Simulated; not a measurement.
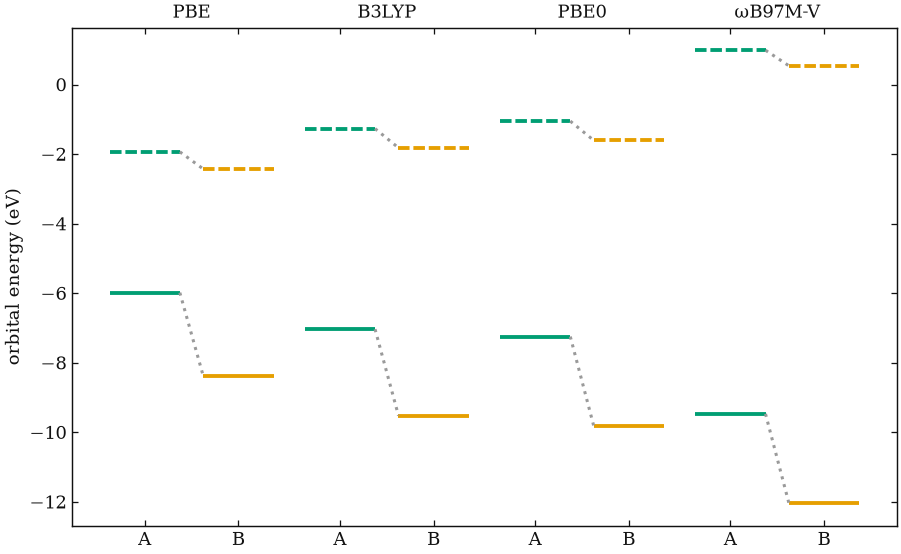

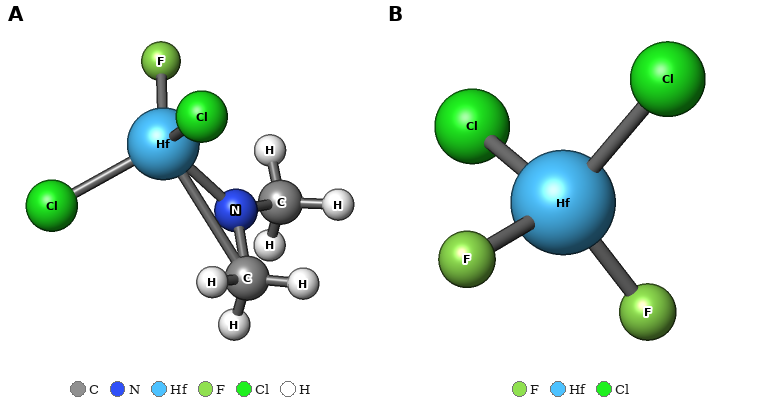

One change: A, C₂H₆Cl₂FHfN (SMILES C[N](C)[Hf]([F])([Cl])[Cl]), becomes B, HfCl₂F₂ (SMILES [F][Hf]([F])([Cl])[Cl]). C₂H₆N (bound through N) on Hf is replaced by F. HOMO (solid) and LUMO (dashed) computed in def2-TZVPP at PBE0-D4/def2-TZVP geometries, both minima by their frequencies, gas phase. Empty levels above zero depend strongly on the basis.

Question: What does the change do to HOMO and LUMO?

Answer: PBE: the HOMO falls by 2.40 eV, the LUMO falls by 0.49 eV, and the separation goes from 4.05 to 5.95 eV. B3LYP: the HOMO falls by 2.49 eV, the LUMO falls by 0.55 eV, and the separation goes from 5.77 to 7.70 eV. PBE0: the HOMO falls by 2.57 eV, the LUMO falls by 0.55 eV, and the separation goes from 6.20 to 8.21 eV. ωB97M-V: the HOMO falls by 2.57 eV, the LUMO falls by 0.45 eV, and the separation goes from 10.46 to 12.58 eV.

Question: Do the functionals agree on the effect?

Answer: They agree on the direction for both levels; the HOMO shift lies between −2.57 and −2.40 eV and the LUMO shift between −0.55 and −0.45 eV, while the separations themselves differ by up to 6.6 eV between functionals.

Caveats: core potentials past krypton; spin-orbit coupling is left out, and with Hf it can shift these values; one conformer of each flexible molecule.
